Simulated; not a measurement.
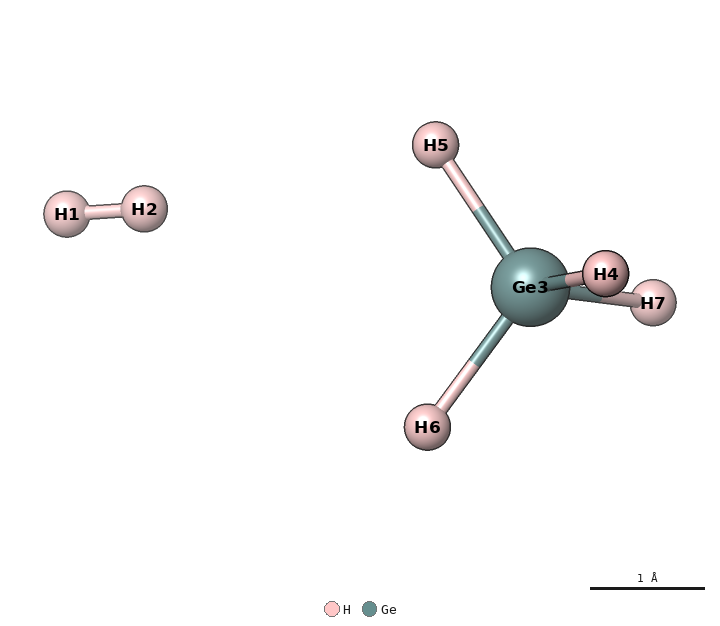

Orthographic view. Depth is shown by fading: the farther an atom, the more it takes the colour of the background. The geometry was computed by an optimisation with PBE0-D4/def2-TZVP. No frequency run is at hand to confirm it as a minimum.

List all interatomic distances (Å) as a matrix.

```
atom    H1    H2   Ge3    H4    H5    H6    H7
  H1  0.00                                    
  H2  0.75  0.00                              
 Ge3  4.38  3.66  0.00                        
  H4  5.54  4.81  1.53  0.00                  
  H5  3.50  2.77  1.53  2.51  0.00            
  H6  3.95  3.34  1.53  2.51  2.50  0.00      
  H7  5.24  4.57  1.53  2.51  2.51  2.51  0.00
```

Time and hardware: the PBE0-D4/def2-TZVP relaxation behind this (7 atoms in its input) took 25 s of wall time on 2 threads (processor not recorded). The program was a development build.
